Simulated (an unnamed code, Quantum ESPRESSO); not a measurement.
# Band edges of 1T-PdTe2, 1 layer under strain, part 2 of 3

How do the band edges of 1T-PdTe2, 1 layer move against the vacuum when the sheet is stretched?

Quantum ESPRESSO 7.5; plane-wave DFT, PBE, GBRV ultrasoft pseudopotentials; geometry by the unnamed code with PAW datasets.

So far: Set-up; Relaxation with the unnamed code.

**3. Running the series**

Under ESM bc1 levels count from the vacuum, or from the mean of the two vacuum levels where the sheet has a dipole, so band edges at unlike strains can be compared.

Level of this step: plane-wave DFT, PBE, GBRV ultrasoft pseudopotentials (Quantum ESPRESSO 7.5).

The input, run.py:

```python
import json
import numpy as np
from ase import Atoms
from ase.calculators.espresso import Espresso, EspressoProfile

profile = EspressoProfile(command='mpirun -n 4 pw.x -nk 4', pseudo_dir='../pseudo')
pseudopotentials = {'Pd': 'pd_pbe_v1.4.uspp.F.UPF', 'Te': 'te_pbe_v1.uspp.F.UPF'}
system = {'ecutwfc': 40, 'ecutrho': 200, 'occupations': 'smearing', 'smearing': 'fd', 'degauss': 0.002}


def calculator(name, kpts, **extra):
    data = dict(control=dict(tprnfor=True, verbosity='high', disk_io='none'),
                system=system | extra,
                electrons=dict(conv_thr=1e-09, mixing_beta=0.4, mixing_mode='plain',
                               electron_maxstep=100))
    return Espresso(profile=profile, directory=name, pseudopotentials=pseudopotentials, kpts=kpts, input_data=data)


def centre(atoms):
    z = atoms.positions[:, 2]
    atoms.positions[:, 2] -= (z.max() + z.min()) / 2  # ESM wants the slab about z = 0
    return atoms

sheet = Atoms(
    ['Te', 'Pd', 'Te'],
    scaled_positions=[
        [0.6666666667, 0.3333333333, 0.4214107182],
        [0.0000000000, 0.0000000000, 0.5000000101],
        [0.3333333333, 0.6666666667, 0.5785892717]],
    cell=[
        [4.030832527761, 0.000000000000, 0.000000000000],
        [-2.015416263881, 3.490803367442, 0.000000000000],
        [0.000000000000, 0.000000000000, 17.540997966700]],
    pbc=True)

rows = []
for strain in [-0.03, -0.015, 0.0, 0.015, 0.03]:
    atoms = sheet.copy()
    atoms.set_cell(sheet.cell.array * [[1 + strain], [1 + strain], [1]], scale_atoms=True)
    atoms = centre(atoms)
    atoms.calc = calculator(f's{strain:+.3f}', (12, 12, 1), assume_isolated='esm', esm_bc='bc1', nbnd=18)
    energy = atoms.get_potential_energy()
    levels = np.array([atoms.calc.get_eigenvalues(kpt=i) for i in range(len(atoms.calc.get_ibz_k_points()))])
    top, bottom = levels[:, 13].max(), levels[:, 14].min()
    direct = (levels[:, 14] - levels[:, 13]).min()
    rows.append([strain, energy, top, bottom, direct])
    print(f'strain {strain:+.3f}: E = {energy:.5f} eV, valence top {top:.3f}, conduction bottom {bottom:.3f}, '
          f'gap {bottom - top:.3f}, least direct gap {direct:.3f} eV')

x, energy, top, bottom, direct = np.array(rows).T
area = np.linalg.norm(np.cross(*sheet.cell[:2]))
stiffness = np.polyfit(x, energy, 2)[0] / area * 16.0218  # C11 + C12, heights clamped
print(f'valence and conduction edges move by {np.polyfit(x, top, 1)[0]:.2f} and {np.polyfit(x, bottom, 1)[0]:.2f} eV per unit biaxial strain')
print(f'C11 + C12 with clamped heights: {stiffness:.1f} N/m')
json.dump(dict(rows=rows, stiffness=stiffness), open('result.json', 'w'))
```

Run with:

```
> OMP_NUM_THREADS=1 python run.py
```

The log of the run:

```text
strain -0.030: E = -3425.03277 eV, valence top -4.436, conduction bottom -4.334, gap 0.102, least direct gap 0.871 eV
strain -0.015: E = -3425.12268 eV, valence top -4.544, conduction bottom -4.327, gap 0.217, least direct gap 0.846 eV
strain +0.000: E = -3425.16033 eV, valence top -4.646, conduction bottom -4.328, gap 0.318, least direct gap 0.757 eV
strain +0.015: E = -3425.15212 eV, valence top -4.740, conduction bottom -4.378, gap 0.362, least direct gap 0.674 eV
strain +0.030: E = -3425.10401 eV, valence top -4.827, conduction bottom -4.438, gap 0.389, least direct gap 0.598 eV
valence and conduction edges move by -6.52 and -1.72 eV per unit biaxial strain
C11 + C12 with clamped heights: 116.4 N/m
```

The input that ASE wrote for the first run, and its log:

```
&CONTROL
   verbosity        = 'high'
   tprnfor          = .true.
   disk_io          = 'none'
   pseudo_dir       = '../pseudo'
/
&SYSTEM
   nbnd             = 18
   ecutwfc          = 40
   ecutrho          = 200
   occupations      = 'smearing'
   degauss          = 0.002
   smearing         = 'fd'
   assume_isolated  = 'esm'
   esm_bc           = 'bc1'
   ntyp             = 2
   nat              = 3
   ibrav            = 0
/
&ELECTRONS
   electron_maxstep = 100
   conv_thr         = 1e-09
   mixing_mode      = 'plain'
   mixing_beta      = 0.4
/
&IONS
/
&CELL
/
&FCP
/
&RISM
/
ATOMIC_SPECIES
Te 127.6 te_pbe_v1.uspp.F.UPF
Pd 106.42 pd_pbe_v1.4.uspp.F.UPF

K_POINTS automatic
12 12 1  0 0 0

CELL_PARAMETERS angstrom
3.90990755192817 0.00000000000000 0.00000000000000
-1.95495377596457 3.38607926641874 0.00000000000000
0.00000000000000 0.00000000000000 17.54099796670000

ATOMIC_POSITIONS angstrom
Te 1.9549537762 1.1286930887 -1.3785343437  
Pd 0.0000000000 0.0000000000 0.0000002657  
Te -0.0000000002 2.2573861777 1.3785343437
```

```text
Program PWSCF v.7.5 starts
[citation notice left out]

     Parallel version (MPI & OpenMP), running on       4 processor cores
     Number of MPI processes:                 4
     Threads/MPI process:                     1

     MPI processes distributed on     1 nodes
[... 1 line left out ...]

Warning: card &CELL ignored
Warning: card &FCP ignored
Warning: card &RISM ignored

     Current dimensions of program PWSCF are:
     Max number of different atomic species (ntypx) = 10
     Max number of k-points (npk) =  40000
     Max angular momentum in pseudopotentials (lmaxx) =  4
     Message from routine setup:
     using ibrav=0 with symmetry is DISCOURAGED, use correct ibrav instead

     K-points division:     npool     =       4
     Subspace diagonalization in iterative solution of the eigenvalue problem:
     a serial algorithm will be used

     G-vector sticks info
     --------------------
     sticks:   dense  smooth     PW     G-vecs:    dense   smooth      PW
     Sum         745     595    187                74861    53599    8587

     Using Slab Decomposition

     bravais-lattice index     =            0
     lattice parameter (alat)  =       7.3887  a.u.
     unit-cell volume          =    1567.1642 (a.u.)^3
     number of atoms/cell      =            3
     number of atomic types    =            2
     number of electrons       =        28.00
     number of Kohn-Sham states=           18
     kinetic-energy cutoff     =      40.0000  Ry
     charge density cutoff     =     200.0000  Ry
     scf convergence threshold =      1.0E-09
     mixing beta               =       0.4000
     number of iterations used =            8  plain     mixing
     Exchange-correlation=  SLA  PW   PBX  PBC
                           (   1   4   3   4   0   0   0)

     Effective Screening Medium Method
     =================================
     Boundary Conditions: Vacuum-Slab-Vacuum
     total charge in unit cell        =   0.0000
     grid points for fit at edges     =        4

[... 10 lines left out ...]
     PseudoPot. # 1 for Te read from file:
     ../pseudo/te_pbe_v1.uspp.F.UPF
     Pseudo is Ultrasoft + core correction, Zval =  6.0
     Generated by new atomic code, or converted to UPF format
     Using radial grid of  891 points,  5 beta functions with:
                l(1) =   0
                l(2) =   0
                l(3) =   1
                l(4) =   1
                l(5) =   2
     Q(r) pseudized with  6 coefficients,  rinner =    1.800   1.800   1.800
                                                       1.800   1.800

     PseudoPot. # 2 for Pd read from file:
     ../pseudo/pd_pbe_v1.4.uspp.F.UPF
     Pseudo is Ultrasoft + core correction, Zval = 16.0
     Generated by new atomic code, or converted to UPF format
     Using radial grid of  887 points,  6 beta functions with:
                l(1) =   0
                l(2) =   0
[... 570 lines left out ...]

          k = 0.0000 0.0000 0.0000 (  6745 PWs)   bands (ev):

   -55.8725 -55.8725 -55.8296 -17.5758 -15.7131  -9.8622  -9.8160  -9.8160
    -8.3037  -8.3037  -6.6935  -5.3848  -4.4363  -4.4363  -2.6478  -2.6478
    -0.7869  -0.5614

     occupation numbers
     1.0000   1.0000   1.0000   1.0000   1.0000   1.0000   1.0000   1.0000
     1.0000   1.0000   1.0000   1.0000   0.7794   0.7794   0.0000   0.0000
     0.0000   0.0000

[... 144 lines left out ...]

     the Fermi energy is    -4.4019 ev

!    total energy              =    -251.73528781 Ry
     estimated scf accuracy    <          4.2E-10 Ry
     smearing contrib. (-TS)   =      -0.00008213 Ry
     internal energy E=F+TS    =    -251.73520568 Ry

     The total energy is F=E-TS. E is the sum of the following terms:
     one-electron contribution =     377.70192298 Ry
     hartree contribution      =    -188.64840877 Ry
     xc contribution           =     -60.29122383 Ry
     ewald contribution        =    -380.49749607 Ry

     convergence has been achieved in  24 iterations

     negative rho (up, down):  8.232E-02 0.000E+00

     Forces acting on atoms (cartesian axes, Ry/au):

     atom    1 type  1   force =     0.00000000    0.00000000   -0.03279045
     atom    2 type  2   force =     0.00000000    0.00000000    0.00000000
     atom    3 type  1   force =    -0.00000000   -0.00000000    0.03279045
     The non-local contrib.  to forces
     atom    1 type  1   force =     0.00000000    0.00000000   -0.19224423
     atom    2 type  2   force =     0.00000000   -0.00000000    0.00000000
     atom    3 type  1   force =     0.00000000    0.00000000    0.19224423
     The ionic contribution  to forces
     atom    1 type  1   force =    -0.00000000    0.00000000  -30.25309926
     atom    2 type  2   force =     0.00000000   -0.00000000    0.00000388
     atom    3 type  1   force =     0.00000000   -0.00000000   30.25309538
     The local contribution  to forces
     atom    1 type  1   force =    -0.00000000    0.00000000   30.44359751
     atom    2 type  2   force =     0.00000000    0.00000000   -0.00006194
     atom    3 type  1   force =     0.00000000   -0.00000000  -30.44359597
     The core correction contribution to forces
     atom    1 type  1   force =     0.00000000   -0.00000000   -0.03107519
     atom    2 type  2   force =    -0.00000000    0.00000000    0.00000004
     atom    3 type  1   force =    -0.00000000    0.00000000    0.03107519
     The Hubbard contrib.    to forces
     atom    1 type  1   force =     0.00000000    0.00000000    0.00000000
     atom    2 type  2   force =     0.00000000    0.00000000    0.00000000
     atom    3 type  1   force =     0.00000000    0.00000000    0.00000000
     The SCF correction term to forces
     atom    1 type  1   force =     0.00000000   -0.00000000    0.00002955
     atom    2 type  2   force =     0.00000000    0.00000000    0.00000000
     atom    3 type  1   force =    -0.00000000    0.00000000   -0.00002955

     Total force =     0.046373     Total SCF correction =     0.000042
     Message from routine punch:
     Nothing written, as per user request (disk_io='none')

[... 1 line left out ...]

[... 1 line left out ...]

[... 1 line left out ...]

[... 3 lines left out ...]

[... 1 line left out ...]

[... 2 lines left out ...]

[... 1 line left out ...]

[... 1 line left out ...]

=------------------------------------------------------------------------------=
   JOB DONE.
=------------------------------------------------------------------------------=
```

Read from the output:

| Quantity | Value |
| --- | --- |
| biaxial stiffness | 116.4 N/m |

The band edge from the vacuum level by biaxial strain:

```
biaxial strain (%)  valence top (eV)  conduction bottom (eV)
             -3.00             -4.44                   -4.33
             -1.50             -4.54                   -4.33
              0.00             -4.65                   -4.33
              1.50             -4.74                   -4.38
              3.00             -4.83                   -4.44
```

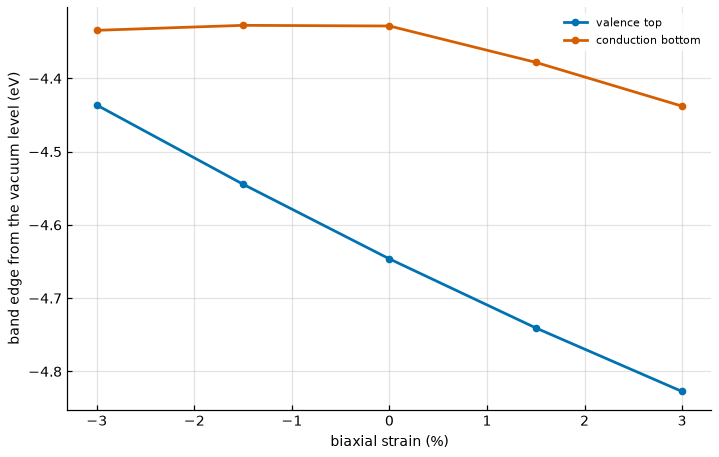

Band edge from the vacuum level against biaxial strain.

The gap by biaxial strain:

```
biaxial strain (%)  on the mesh (eV)  least direct (eV)
             -3.00             0.102              0.871
             -1.50             0.217              0.847
              0.00             0.318              0.757
              1.50             0.362              0.674
              3.00             0.390              0.598
```

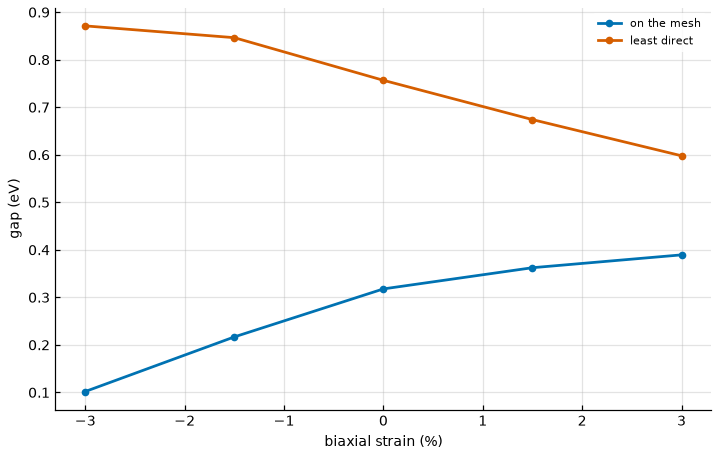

Gap against biaxial strain.

Energy over the lowest against biaxial strain:

```
biaxial strain (%)  energy over the lowest (meV)
             -3.00                           128
             -1.50                          37.7
              0.00                             0
              1.50                          8.21
              3.00                          56.3
```

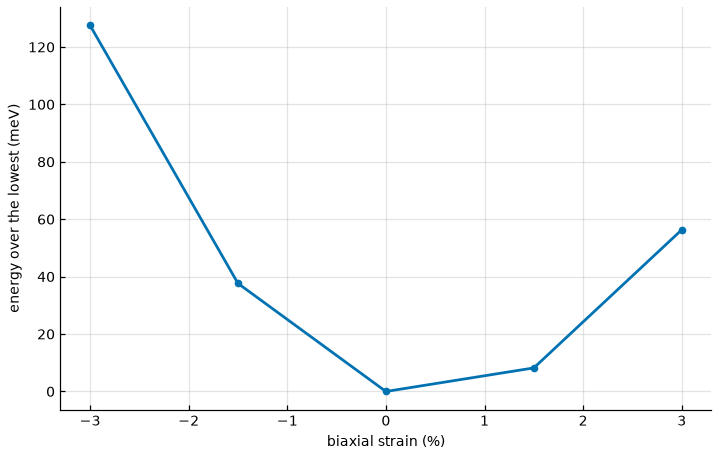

Energy over the lowest against biaxial strain.

**4. The script: PBE, SSSP efficiency**

Level of this step: plane-wave DFT, PBE, SSSP efficiency pseudopotentials (Quantum ESPRESSO 7.5).

run.py is the input of step 3 with these lines changed:

```diff
@@ -6,4 +6,4 @@
 profile = EspressoProfile(command='mpirun -n 4 pw.x -nk 4', pseudo_dir='../pseudo')
-pseudopotentials = {'Pd': 'pd_pbe_v1.4.uspp.F.UPF', 'Te': 'te_pbe_v1.uspp.F.UPF'}
-system = {'ecutwfc': 40, 'ecutrho': 200, 'occupations': 'smearing', 'smearing': 'fd', 'degauss': 0.002}
+pseudopotentials = {'Pd': 'Pd_ONCV_PBE-1.0.oncvpsp.upf', 'Te': 'Te_pbe_v1.uspp.F.UPF'}
+system = {'ecutwfc': 45, 'ecutrho': 360, 'occupations': 'smearing', 'smearing': 'fd', 'degauss': 0.002}
 
@@ -40,7 +40,7 @@
     atoms = centre(atoms)
-    atoms.calc = calculator(f's{strain:+.3f}', (12, 12, 1), assume_isolated='esm', esm_bc='bc1', nbnd=18)
+    atoms.calc = calculator(f's{strain:+.3f}', (12, 12, 1), assume_isolated='esm', esm_bc='bc1', nbnd=19)
     energy = atoms.get_potential_energy()
     levels = np.array([atoms.calc.get_eigenvalues(kpt=i) for i in range(len(atoms.calc.get_ibz_k_points()))])
-    top, bottom = levels[:, 13].max(), levels[:, 14].min()
-    direct = (levels[:, 14] - levels[:, 13]).min()
+    top, bottom = levels[:, 14].max(), levels[:, 15].min()
+    direct = (levels[:, 15] - levels[:, 14]).min()
     rows.append([strain, energy, top, bottom, direct])
```

Run with:

```
> OMP_NUM_THREADS=1 python run.py
```

The log of the run:

```text
strain -0.030: E = -4166.61311 eV, valence top -4.438, conduction bottom -4.338, gap 0.100, least direct gap 0.867 eV
strain -0.015: E = -4166.70029 eV, valence top -4.545, conduction bottom -4.331, gap 0.215, least direct gap 0.843 eV
strain +0.000: E = -4166.73547 eV, valence top -4.647, conduction bottom -4.331, gap 0.316, least direct gap 0.753 eV
strain +0.015: E = -4166.72501 eV, valence top -4.741, conduction bottom -4.381, gap 0.360, least direct gap 0.671 eV
strain +0.030: E = -4166.67493 eV, valence top -4.828, conduction bottom -4.441, gap 0.387, least direct gap 0.595 eV
valence and conduction edges move by -6.50 and -1.71 eV per unit biaxial strain
C11 + C12 with clamped heights: 115.7 N/m
```

Read from the output:

```
biaxial stiffness : 115.7 N/m
```

Band edge from the vacuum level against biaxial strain:

```
biaxial strain (%)  valence top (eV)  conduction bottom (eV)
             -3.00             -4.44                   -4.34
             -1.50             -4.55                   -4.33
              0.00             -4.65                   -4.33
              1.50             -4.74                   -4.38
              3.00             -4.83                   -4.44
```

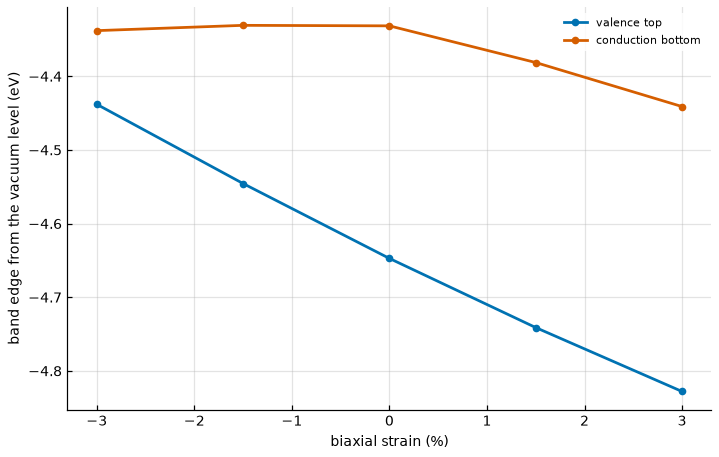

Band edge from the vacuum level against biaxial strain.

The gap by biaxial strain:

```
biaxial strain (%)  on the mesh (eV)  least direct (eV)
             -3.00               0.1              0.867
             -1.50             0.215              0.843
              0.00             0.316              0.753
              1.50             0.360              0.671
              3.00             0.387              0.595
```

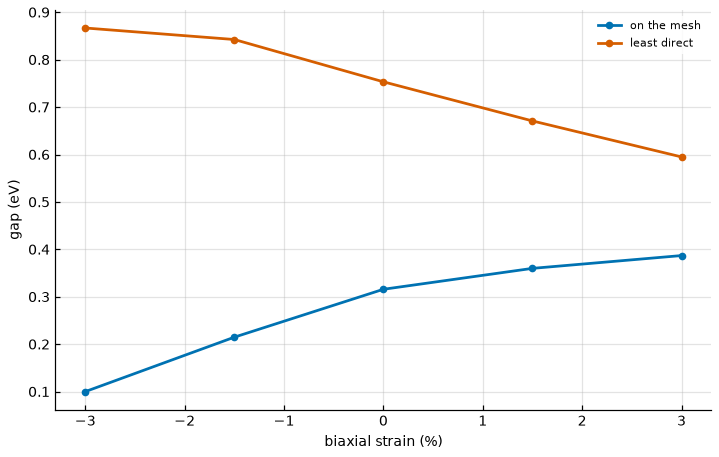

Gap against biaxial strain.

Energy over the lowest against biaxial strain:

```
biaxial strain (%)  energy over the lowest (meV)
             -3.00                           122
             -1.50                          35.2
              0.00                             0
              1.50                          10.5
              3.00                          60.5
```

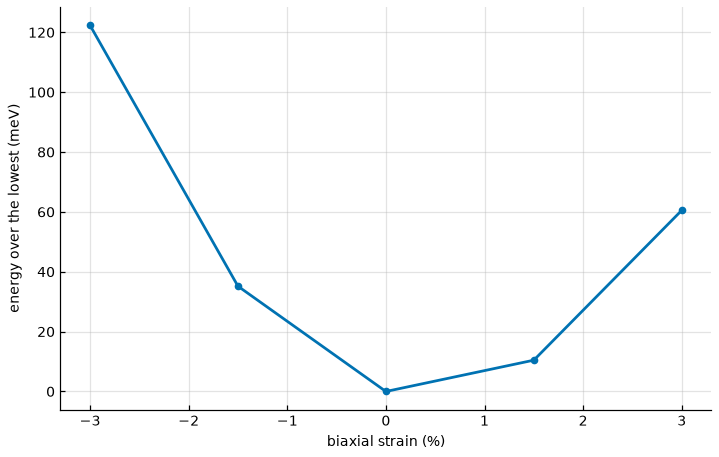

Energy over the lowest against biaxial strain.

(Part 2 of 3 ends here.)

[Logs are printed without paths, hosts, clocks, repeated set-up lines and the standing remarks that a program may print on its own settings, such as how far it seeks lower states.]

[Hosts, paths, dates, database ids (printed as entryN), source tags and the programs' standing remarks are cut or masked in the printed files.]

[Maps of the electrostatic potential energy from the unnamed code leave out the sawtooth potential of an applied field or a dipole correction, so their vacuum need not be flat; planar profiles and work functions include it.]
